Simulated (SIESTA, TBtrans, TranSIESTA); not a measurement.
**Transport through 3 Ge atoms in a Mo chain (relaxed at zero bias, lead layers held)**

Aim: the current through 3 Ge atoms in a Mo chain (relaxed at zero bias, lead layers held) as the bias grows, with the potential solved under bias. The current runs along the third cell vector; the first and last atoms are layers of the leads.

Main program and level: SIESTA 5.4.2, TranSIESTA 5.4.2 and TBtrans 5.4.2; PBE, numerical atomic orbitals (SZP), PseudoDojo norm-conserving files converted to PSML; Green functions with half-infinite leads, in the first sound run; inputs show where later runs differ.

### 1. Starting point

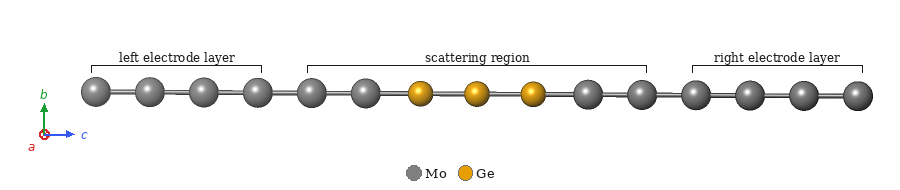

The starting structure, seen from the side, with the c axis across the page (molybdenum grey, germanium orange).

The cell holds 15 atoms: 12 Mo and 3 Ge. Cell: a = 9.000 Å, b = 9.000 Å, c = 34.023 Å, α = 90.0°, β = 90.0°, γ = 90.0°. Regions: left electrode layer, 4 atoms (4 Mo); scattering region, 7 atoms (4 Mo and 3 Ge); right electrode layer, 4 atoms (4 Mo). Vacuum lies along a and b. The structure's axis is c.

### 2. Relaxation with the leads held

Contact distances set the coupling to the leads, so they are relaxed before any transport step; the lead layers are held so that they stay copies of the electrode cell.

The input, RELAX.fdf:

```
SystemLabel RELAX
NumberOfAtoms 15
NumberOfSpecies 2
%block ChemicalSpeciesLabel
  1 42 Mo
  2 32 Ge
%endblock ChemicalSpeciesLabel
LatticeConstant 1.0 Ang
%block LatticeVectors
  9.000000 0.000000 0.000000
  0.000000 9.000000 0.000000
  0.000000 0.000000 34.023000
%endblock LatticeVectors
AtomicCoordinatesFormat Ang
%block AtomicCoordinatesAndAtomicSpecies
  4.500000 4.500000 1.125000 1
  4.500000 4.500000 3.375000 1
  4.500000 4.500000 5.625000 1
  4.500000 4.500000 7.875000 1
  4.500000 4.500000 10.125000 1
  4.500000 4.500000 12.375000 1
  4.500000 4.500000 14.661500 2
  4.500000 4.500000 17.011500 2
  4.500000 4.500000 19.361500 2
  4.500000 4.500000 21.648000 1
  4.500000 4.500000 23.898000 1
  4.500000 4.500000 26.148000 1
  4.500000 4.500000 28.398000 1
  4.500000 4.500000 30.648000 1
  4.500000 4.500000 32.898000 1
%endblock AtomicCoordinatesAndAtomicSpecies
XC.Functional GGA
XC.Authors PBE
PAO.BasisSize DZP
PAO.EnergyShift 0.01 Ry
PAO.SplitNorm 0.15
Mesh.Cutoff 300 Ry
ElectronicTemperature 800 K
Spin non-polarized
MaxSCFIterations 100
SCF.MustConverge false
SCF.DM.Tolerance 0.0002
SCF.H.Tolerance 0.002 eV
SCF.Mixer.Method Pulay
SCF.Mixer.Weight 0.1
SCF.Mixer.History 10
WriteMullikenPop 1
%block kgrid.MonkhorstPack
  1 0 0 0.0
  0 1 0 0.0
  0 0 3 0.0
%endblock kgrid.MonkhorstPack
MD.TypeOfRun Broyden
MD.Steps 40
MD.MaxForceTol 0.05 eV/Ang
MD.MaxDispl 0.15 Ang
Geometry.Must.Converge false
WriteForces true
WriteMDXmol true
%block Geometry.Constraints
  atom [1 -- 4]
  atom [12 -- 15]
%endblock Geometry.Constraints
```

The run is started by

```console
OMP_NUM_THREADS=1 mpirun -n 4 siesta RELAX.fdf > relax.out
```

The program printed:

```text
[set-up: chosen lines alone; mixer, timer, moment and ruler lines and repeats of a warning are left out throughout]
                           *  WELCOME TO SIESTA  *
reinit: Reading from file RELAX.fdf
reinit: System Label: RELAX
Semicore shell(s) with  8 electrons included in the valence for Mo
Semicore shell(s) with 10 electrons included in the valence for Ge
%block PAO.Basis                 # Define Basis set
# WARNING: This information might be incomplete!
Mo                    5                    # Species label, number of l-shells
 n=4   0   1                         # n, l, Nzeta
   2.931
   1.000
 n=5   0   2                         # n, l, Nzeta
   7.780      5.825
   1.000      1.000
 n=4   1   1                         # n, l, Nzeta
   3.346
   1.000
 n=5   1   1                         # n, l, Nzeta
   7.780
   1.000
 n=4   2   2                         # n, l, Nzeta
   5.681      3.889
   1.000      1.000
Ge                    4                    # Species label, number of l-shells
 n=4   0   2                         # n, l, Nzeta
   5.264      3.748
   1.000      1.000
 n=4   1   2                         # n, l, Nzeta
   6.996      5.083
   1.000      1.000
 n=3   2   1                         # n, l, Nzeta
   2.782
   1.000
 n=4   2   1                         # n, l, Nzeta
   6.996
   1.000
%endblock PAO.Basis
siesta: System type = chain
initatomlists: Number of atoms, orbitals, and projectors:     15   282   270
redata: Spin configuration                          = none
redata: Mesh Cutoff                                 =   300.0000 Ry
redata: Max. number of SCF Iter                     =      100
Total number of electrons:   210.000000
siesta: k-grid: Number of k-points = 2
  [ 1 -- 4 ]
  [ 12 -- 15 ]
                        Begin Broyden opt. move =      0
Attempting to read DM from file... Failed...
InitMesh: MESH = 96 x 96 x 360 = 3317760
InitMesh: Mesh cutoff (required, used) =   300.000   309.430 Ry
[...]
iscf     Eharris(eV)        E_KS(eV)     FreeEng(eV)     dDmax    Ef(eV) dHmax(eV)
   scf:    1   -29897.575570   -30079.384143   -30079.856500  0.934872 -2.126689 27.262119
   scf:    2   -28252.125979   -29583.621598   -29584.069427  0.851735 -2.953676 75.725546
   scf:    3   -29188.846422   -30006.831061   -30007.320073  1.288529 -2.894116 51.702587
   scf:    4   -30112.085066   -30141.001819   -30141.486688  0.729714 -3.110960 13.814198
   scf:    5   -30147.937934   -30152.674555   -30153.161410  0.279075 -3.277682  8.519704
   scf:    6   -30090.458089   -30138.025552   -30138.509071  0.581392 -3.867149 14.799471
   scf:    7   -30163.299986   -30154.944377   -30155.432135  0.283403 -3.956423  4.688748
   scf:    8   -30154.480101   -30154.714488   -30155.204026  0.005505 -3.957329  4.870937
   scf:    9   -30142.496579   -30154.846447   -30155.260734  0.316014 -3.937864  4.812927
   scf:   10   -30155.825770   -30155.383387   -30155.807473  0.027310 -3.927359  5.011578
   scf:   11   -30158.874776   -30157.516067   -30157.962328  0.074576 -3.934545  2.757338
   scf:   12   -30158.268241   -30158.120549   -30158.581399  0.065094 -3.944570  0.724234
[... 164 or more further cycles, with the geometry moves between them ...]
   scf:    2   -29919.222568   -30080.312789   -30080.718263  0.665201 -3.820139 29.296377
   scf:    3   -30160.182311   -30159.689783   -30160.132761  0.645857 -3.825652  1.044266
   scf:    4   -30159.732845   -30159.769204   -30160.217175  0.018415 -3.821472  0.374356
   scf:    5   -30159.761968   -30159.775864   -30160.223312  0.015518 -3.821708  0.339661
   scf:    6   -30159.778545   -30159.780735   -30160.227993  0.005547 -3.821630  0.135825
   scf:    7   -30159.781583   -30159.781552   -30160.228774  0.003079 -3.821198  0.026082
   scf:    8   -30159.781490   -30159.781559   -30160.228809  0.000971 -3.820942  0.020211
   scf:    9   -30159.781337   -30159.781478   -30160.228831  0.000704 -3.820296  0.022856
   scf:   10   -30159.781512   -30159.781511   -30160.228879  0.000589 -3.819803  0.012067
   scf:   11   -30159.781604   -30159.781563   -30160.228891  0.000212 -3.819701  0.003466
   scf:   12   -30159.781594   -30159.781578   -30160.228892  0.000077 -3.819734  0.002142
   scf:   13   -30159.781566   -30159.781572   -30160.228893  0.000085 -3.819883  0.001511
SCF Convergence by DM+H criterion
max |DM_out - DM_in|         :     0.0000846333
max |H_out - H_in|      (eV) :     0.0015114538
SCF cycle converged after 13 iterations
[...]
siesta: E_KS(eV) =           -30159.7816
[...]
Max    0.008118    constrained
[...]
outcoor: Relaxed atomic coordinates (Ang):
[...]
siesta: Final energy (eV):
siesta:  Band Struct. =   -5661.758545
siesta:       Kinetic =   12896.637913
siesta:       Hartree =   23633.175905
siesta:         Edftu =       0.000000
siesta:       Eso     =       0.000000
siesta:    Ext. field =       0.000000
siesta:         Exch. =   -4795.244132
siesta:         Corr. =    -332.862481
siesta:     Bulk bias =       0.000000
siesta:   Exch.-corr. =   -5128.106613
siesta:  Ion-electron =  -61173.096524
siesta:       Ion-ion =    -388.392253
siesta:       Ekinion =       0.000000
siesta: D3 dispersion =       0.000000
siesta:         Total =  -30159.781572
siesta:         Fermi =      -3.819883
siesta: Atomic forces (eV/Ang):
siesta:      1   -0.000000   -0.000000    0.358072
siesta:      2    0.000000    0.000000   -1.204738
siesta:      3   -0.000000    0.000000    3.214396
siesta:      4   -0.000000   -0.000000   -3.483548
siesta:      5    0.000000    0.000000   -0.006730
siesta:      6    0.000000   -0.000000   -0.007284
siesta:      7    0.000001   -0.000000    0.001167
siesta:      8   -0.000000   -0.000000    0.000057
siesta:      9   -0.000000    0.000000   -0.001246
siesta:     10   -0.000000   -0.000000    0.008118
siesta:     11   -0.000000    0.000000    0.006214
siesta:     12   -0.000000   -0.000000    3.483352
siesta:     13   -0.000000    0.000000   -3.214186
siesta:     14    0.000000   -0.000000    1.204640
siesta:     15    0.000000    0.000000   -0.357972
siesta: ----------------------------------------
siesta:    Tot   -0.000000   -0.000000    0.000312
[...]
WARNING: BASIS_ENTHALPY and BASIS_HARRIS_ENTHALPY files are deprecated. They will be removed in future releases.
[...]
Mulliken Atomic Populations:
Atom #   charge [q] valence [e]  Species
     1     0.008238   13.991762  Mo
     2    -0.016090   14.016090  Mo
     3    -0.021965   14.021965  Mo
     4     0.049845   13.950155  Mo
     5    -0.101492   14.101492  Mo
     6     0.000400   13.999600  Mo
     7     0.092866   13.907134  Ge
     8    -0.023598   14.023598  Ge
     9     0.092890   13.907110  Ge
    10     0.000387   13.999613  Mo
    11    -0.101506   14.101506  Mo
    12     0.049840   13.950160  Mo
    13    -0.021951   14.021951  Mo
    14    -0.016111   14.016111  Mo
    15     0.008247   13.991753  Mo
--------------------
 Total    -0.000000
[...]
Job completed
Job completed
```

It took 3.4 min on 4 MPI ranks of Arm Neoverse V1, shared host; peak memory 1.3 GiB.

Step by step:

| step | energy less that of the first step (eV) |
| --- | --- |
| 1 | 0.0000 |
| 2 | -1.2289 |
| 3 | -1.2157 |
| 4 | -1.5029 |
| 5 | -1.5362 |
| 6 | -1.5887 |
| 7 | -1.6107 |
| 8 | -1.6262 |

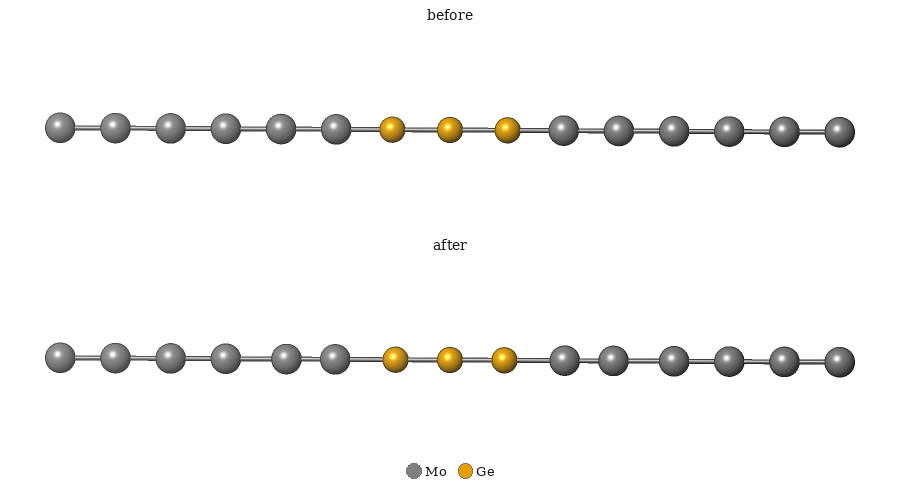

The structure before and after the relaxation, drawn at the same scale.

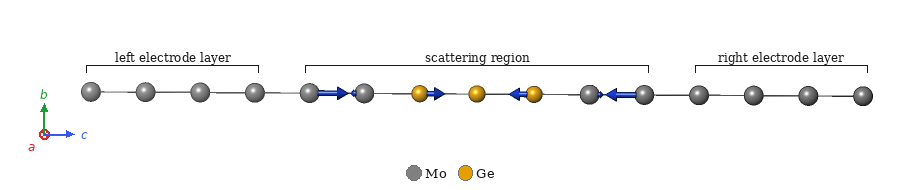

Displacements in the relaxation, exaggerated; the longest in the cell stands for 0.22 Å.

The atoms that moved most (Å):

```
atom     dx     dy      dz  length
 Mo5  0.000  0.000   0.220   0.220
Mo11  0.000  0.000  -0.220   0.220
 Ge7  0.000  0.000   0.132   0.132
 Ge9  0.000  0.000  -0.132   0.132
 Mo6  0.000  0.000  -0.041   0.041
Mo10  0.000  0.000   0.041   0.041
```

Final coordinates:

```xyz
15
Lattice="9.0000 0.0000 0.0000 0.0000 9.0000 0.0000 0.0000 0.0000 34.0230" Properties=species:S:1:pos:R:3
Mo    4.5000    4.5000    1.1250
Mo    4.5000    4.5000    3.3750
Mo    4.5000    4.5000    5.6250
Mo    4.5000    4.5000    7.8750
Mo    4.5000    4.5000   10.3453
Mo    4.5000    4.5000   12.3337
Ge    4.5000    4.5000   14.7935
Ge    4.5000    4.5000   17.0115
Ge    4.5000    4.5000   19.2295
Mo    4.5000    4.5000   21.6893
Mo    4.5000    4.5000   23.6777
Mo    4.5000    4.5000   26.1480
Mo    4.5000    4.5000   28.3980
Mo    4.5000    4.5000   30.6480
Mo    4.5000    4.5000   32.8980
```

Numbers from this step:

```
free energy                            : -30160.2289 eV
Fermi energy                           : -3.820 eV
orbitals                               : 282
largest force component on a free atom : 0.008118 eV/Å
geometry steps                         : 9
```

The path lists 8 of the run's 9 geometries; the energy of the last one is missing from the table. From the first geometry to the last the energy changes by -1.63 eV.

### 3. One principal layer of the lead

This step: PBE, numerical atomic orbitals (SZP), PseudoDojo norm-conserving files converted to PSML; periodic bulk run (SIESTA 5.4.2).

System of this step: principal layer of the lead. The cell holds 4 atoms: 4 Mo. Cell: a = 9.000 Å, b = 9.000 Å, c = 9.000 Å, α = 90.0°, β = 90.0°, γ = 90.0°. Vacuum lies along a and b. The structure's axis is c.

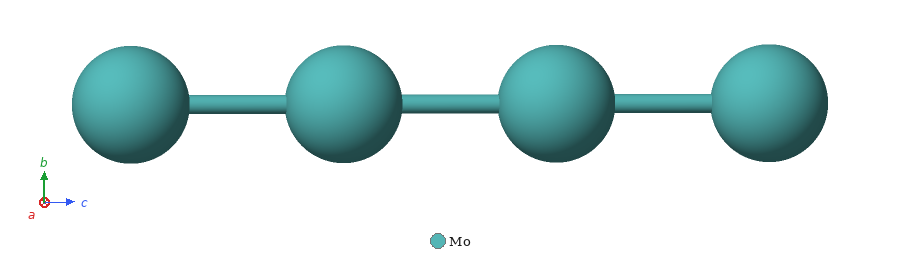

The cell of this step (molybdenum teal).

The half-infinite leads enter through self-energies, which come from the Hamiltonian of one bulk principal layer. This run also gives the lead's Fermi level, to which the junction is matched.

The input, ELEC.fdf:

```
SystemLabel ELEC
NumberOfAtoms 4
NumberOfSpecies 2
%block ChemicalSpeciesLabel
  1 42 Mo
  2 32 Ge
%endblock ChemicalSpeciesLabel
LatticeConstant 1.0 Ang
%block LatticeVectors
  9.000000 0.000000 0.000000
  0.000000 9.000000 0.000000
  0.000000 0.000000 9.000000
%endblock LatticeVectors
AtomicCoordinatesFormat Ang
%block AtomicCoordinatesAndAtomicSpecies
  4.500000 4.500000 1.125000 1
  4.500000 4.500000 3.375000 1
  4.500000 4.500000 5.625000 1
  4.500000 4.500000 7.875000 1
%endblock AtomicCoordinatesAndAtomicSpecies
XC.Functional GGA
XC.Authors PBE
PAO.BasisSize SZP
PAO.EnergyShift 0.01 Ry
PAO.SplitNorm 0.15
Mesh.Cutoff 300 Ry
ElectronicTemperature 300 K
Spin non-polarized
MaxSCFIterations 200
SCF.MustConverge true
SCF.DM.Tolerance 0.0001
SCF.H.Tolerance 0.001 eV
SCF.Mixer.Method Pulay
SCF.Mixer.Weight 0.1
SCF.Mixer.History 10
WriteMullikenPop 1
%block kgrid.MonkhorstPack
  1 0 0 0.0
  0 1 0 0.0
  0 0 34 0.0
%endblock kgrid.MonkhorstPack
Diag.ParallelOverK true
TS.HS.Save true
TS.DE.Save true
```

The run is started by

```console
OMP_NUM_THREADS=1 mpirun -n 4 siesta ELEC.fdf > main.lead.out
```

The program printed:

```text
[set-up: chosen lines alone; mixer, timer, moment and ruler lines and repeats of a warning are left out throughout]
                           *  WELCOME TO SIESTA  *
reinit: Reading from file ELEC.fdf
reinit: System Label: ELEC
Semicore shell(s) with  8 electrons included in the valence for Mo
Semicore shell(s) with 10 electrons included in the valence for Ge
%block PAO.Basis                 # Define Basis set
# WARNING: This information might be incomplete!
Mo                    5                    # Species label, number of l-shells
 n=4   0   1                         # n, l, Nzeta
   2.931
   1.000
 n=5   0   1                         # n, l, Nzeta
   7.780
   1.000
 n=4   1   1                         # n, l, Nzeta
   3.346
   1.000
 n=5   1   1                         # n, l, Nzeta
   7.780
   1.000
 n=4   2   1                         # n, l, Nzeta
   5.681
   1.000
Ge                    4                    # Species label, number of l-shells
 n=4   0   1                         # n, l, Nzeta
   5.264
   1.000
 n=4   1   1                         # n, l, Nzeta
   6.996
   1.000
 n=3   2   1                         # n, l, Nzeta
   2.782
   1.000
 n=4   2   1                         # n, l, Nzeta
   6.996
   1.000
%endblock PAO.Basis
siesta: System type = chain
initatomlists: Number of atoms, orbitals, and projectors:      4    52    72
redata: Spin configuration                          = none
redata: Mesh Cutoff                                 =   300.0000 Ry
redata: Max. number of SCF Iter                     =      200
Total number of electrons:    56.000000
siesta: k-grid: Number of k-points = 18
Attempting to read DM from file... Failed...
InitMesh: MESH = 96 x 96 x 96 = 884736
InitMesh: Mesh cutoff (required, used) =   300.000   314.456 Ry
[...]
iscf     Eharris(eV)        E_KS(eV)     FreeEng(eV)     dDmax    Ef(eV) dHmax(eV)
   scf:    1    -7606.900190    -7621.044605    -7621.065228  0.549317 -1.943335  7.504459
   scf:    2    -7623.505497    -7622.318832    -7622.338105  0.036997 -2.358694  5.830653
   scf:    3    -7625.277053    -7624.134226    -7624.152210  0.149829 -3.761668  0.758599
   scf:    4    -7624.028026    -7624.122317    -7624.140601  0.058689 -4.246498  1.064356
   scf:    5    -7624.193144    -7624.175342    -7624.195301  0.037773 -3.821601  0.146218
   scf:    6    -7624.144543    -7624.161965    -7624.182148  0.014195 -3.684946  0.542891
   scf:    7    -7624.183520    -7624.173697    -7624.193525  0.007938 -3.765657  0.263977
   scf:    8    -7624.179622    -7624.177464    -7624.197019  0.008070 -3.845340  0.008027
   scf:    9    -7624.177539    -7624.177503    -7624.197015  0.000521 -3.844356  0.009319
   scf:   10    -7624.177502    -7624.177503    -7624.197019  0.000184 -3.846123  0.004977
mix: Pulay -- inversion failed, > SVD [rank/size] 4 / 9
   scf:   11    -7624.177468    -7624.177486    -7624.197022  0.000349 -3.848643  0.002367
   scf:   12    -7624.177479    -7624.177483    -7624.197022  0.000093 -3.847797  0.000750
SCF Convergence by DM+H criterion
max |DM_out - DM_in|         :     0.0000934305
max |H_out - H_in|      (eV) :     0.0007502985
SCF cycle converged after 12 iterations
[...]
siesta: E_KS(eV) =            -7624.1775
[...]
Max    0.000000    constrained
[...]
siesta: Final energy (eV):
siesta:  Band Struct. =   -1577.220027
siesta:       Kinetic =    2461.375787
siesta:       Hartree =    6003.433297
siesta:         Edftu =       0.000000
siesta:       Eso     =       0.000000
siesta:    Ext. field =       0.000000
siesta:         Exch. =   -1034.050051
siesta:         Corr. =     -80.201119
siesta:     Bulk bias =       0.000000
siesta:   Exch.-corr. =   -1114.251169
siesta:  Ion-electron =  -14892.432280
siesta:       Ion-ion =     -82.303117
siesta:       Ekinion =       0.000000
siesta: D3 dispersion =       0.000000
siesta:         Total =   -7624.177483
siesta:         Fermi =      -3.847797
[...]
WARNING: BASIS_ENTHALPY and BASIS_HARRIS_ENTHALPY files are deprecated. They will be removed in future releases.
[...]
Mulliken Atomic Populations:
Atom #   charge [q] valence [e]  Species
     1    -0.000000   14.000000  Mo
     2     0.000000   14.000000  Mo
     3    -0.000000   14.000000  Mo
     4     0.000000   14.000000  Mo
--------------------
 Total    -0.000000
[...]
Job completed
Job completed
```

The job ended after 4.6 s (4 MPI ranks; peak memory 0.82 GiB).

Numbers from this step:

| Quantity | Value |
| --- | --- |
| free energy | -7624.1970 eV |
| Fermi energy | -3.848 eV |
| orbitals | 52 |
| largest coupling past the next principal layer | 0 eV |

SIESTA lists orbital radii in bohr. The longest on the lead's atoms, 7.78 bohr, is 4.12 Å, so two such orbitals overlap up to 8.23 Å; the nearest atoms of layers two apart are 11.25 Å apart. The projectors of the pseudopotentials let the Hamiltonian reach a little farther than the overlap.

A principal layer may touch only the next one. The stored Hamiltonian has no element past the next layer.

[end of part 1 of 5]

[Logs are printed without paths, hosts, clocks, repeated set-up lines and the standing remarks that a program may print on its own settings, such as how far it seeks lower states.]

[Hosts, paths, dates, database ids (printed as entryN), source tags and the programs' standing remarks are cut or masked in the printed files.]

[The hand estimate by Mott's formula is printed only where it lies within 25 % of the full integral.]
